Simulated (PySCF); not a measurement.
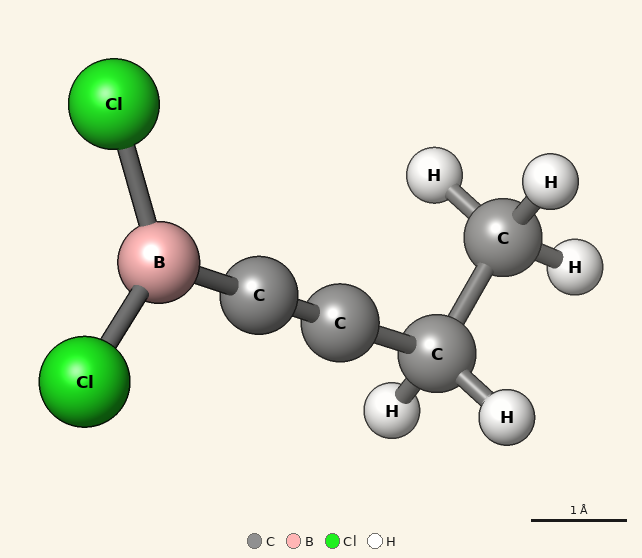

A ball-and-stick model of a molecule. Every bond is drawn as one stick, whatever its order.

Computed geometry: PBE0-D3(BJ)/def2-SVP optimisation. No frequency run is at hand to confirm it as a minimum.

Description:

The molecule is C₄H₅BCl₂. Its SMILES string is `CCC#CB(Cl)Cl`. It has no ring. Among its groups: alkyne. Coordination: 2 C tetrahedral; 2 C linear; 1 B trigonal planar.

More results for the same structure follow; atom numbers are the same in all pictures, views and colours differ.

**Geometry**

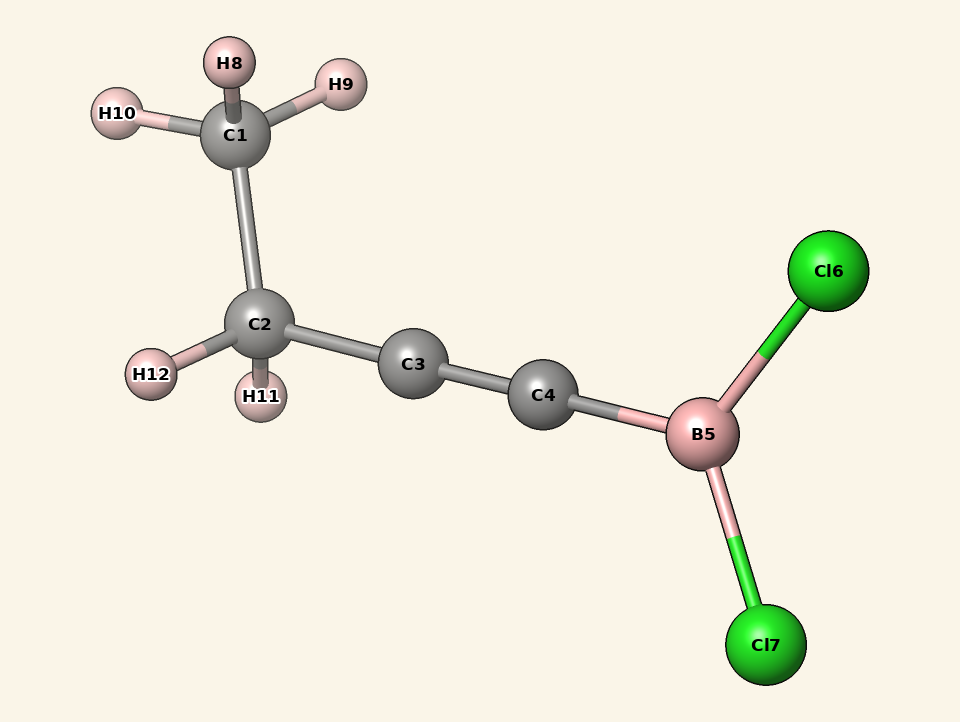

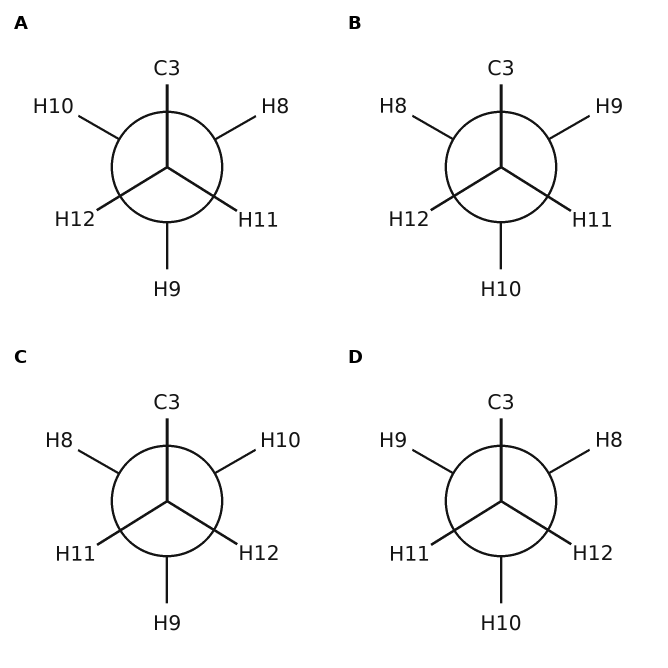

Distant atoms are faded towards the background colour. Bonds that would overlap in a projection are set slightly apart. No frequency run is at hand to confirm it as a minimum.

**Which Newman projection shows the view along C2–C1, with C2 in front?**

B. The torsion angle C3–C2–C1–H8 is −60°, synclinal (gauche).

**Polarisability**

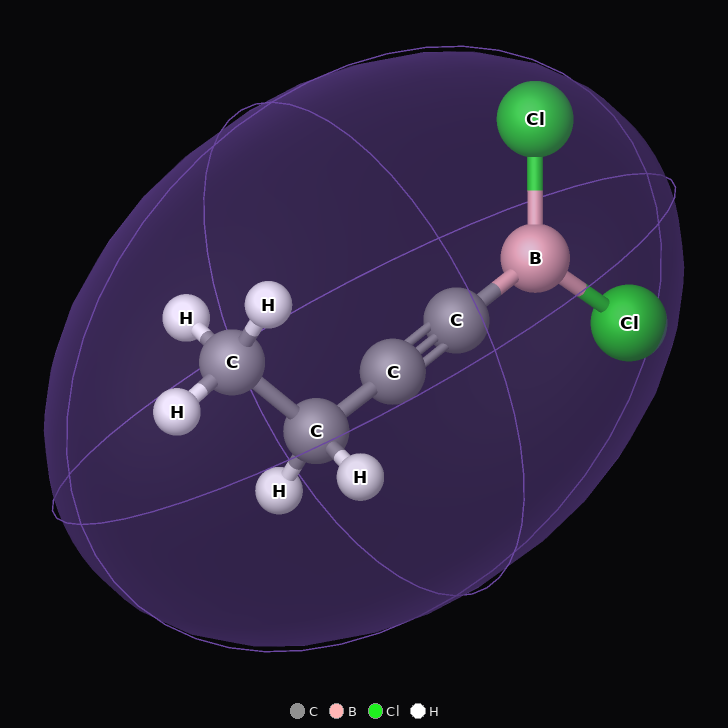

The ellipsoid shows the static dipole polarisability: its half-axes are proportional to the principal values. No frequency run is at hand to confirm it as a minimum. Level of theory: HF/def2-SVPD (PySCF 2.14.0).

**How large and how anisotropic is the polarisability?**

Principal values 61.3, 80.5, 118.2 bohr³; mean 86.6 bohr³ (12.84 Å³); anisotropy 50.1 bohr³, so the longest axis is 1.93 times the shortest.

**NMR shielding**

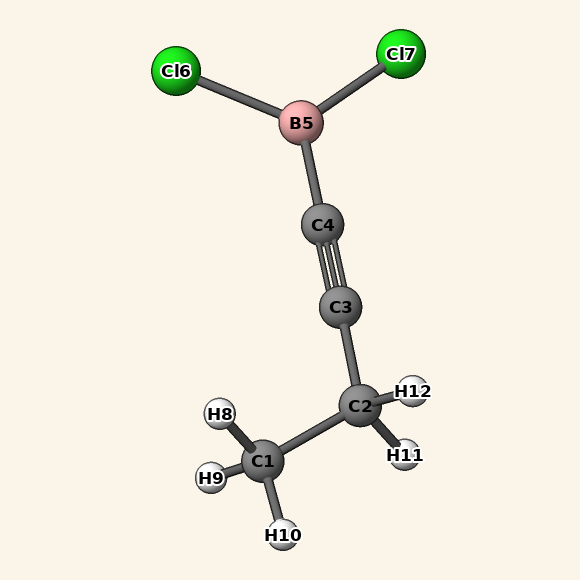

The questions are on isotropic NMR shieldings of the C atoms. No frequency run is at hand to confirm it as a minimum. Properties computed with GIAO PBE0/aug-cc-pVDZ NMR shielding, non-relativistic, gas phase (PySCF 2.14.0).

**Which C atom is the most shielded (lowest chemical shift)?**

C1 (180.8 ppm).

**Which C atom is the least shielded (highest chemical shift)?**

C3 (74.4 ppm).

**How wide is the range of C shifts?**

106.4 ppm.

List the isotropic NMR shieldings of the C atoms.

| atom | σ (ppm) |
| --- | --- |
| C1 | 180.8 |
| C2 | 177.4 |
| C3 | 74.4 |
| C4 | 111.5 |

**Quadrupole coupling**

No frequency run is at hand to confirm it as a minimum. Electric field gradients from the ground-state density, PBE0/6-31G* (PySCF 2.14.0), non-relativistic apart from any core potentials.

Give the largest field-gradient component, the quadrupole coupling constant and the asymmetry for 11B at B5 (Q = 40.59 mb), 35Cl at Cl6 (Q = −81.7 mb), 35Cl at Cl7 (Q = −81.7 mb), 2H at H8 (Q = 2.86 mb), 2H at H9 (Q = 2.86 mb).

| atom | V_zz (a.u.) | e²qQ/h (MHz) | η |
| --- | --- | --- | --- |
| B5 | 0.288 | 2.75 | 0.61 |
| Cl6 | 2.123 | −40.8 | 0.57 |
| Cl7 | 2.126 | −40.8 | 0.56 |
| H8 | 0.283 | 0.190 | 0.04 |
| H9 | 0.283 | 0.190 | 0.04 |

Wall times with 12 atoms in the input: PBE0/6-31G* NMR shielding, 17 s; PBE0/aug-cc-pVDZ NMR shielding, 43 s; TDDFT HF/def2-SVPD, 46 s; PBE0-D3(BJ)/def2-SVP geometry optimisation, 82 s. They ran on one thread of Arm Neoverse N1. Each time covers all that its run computed. The hosts were shared with other jobs, which can slow a run.
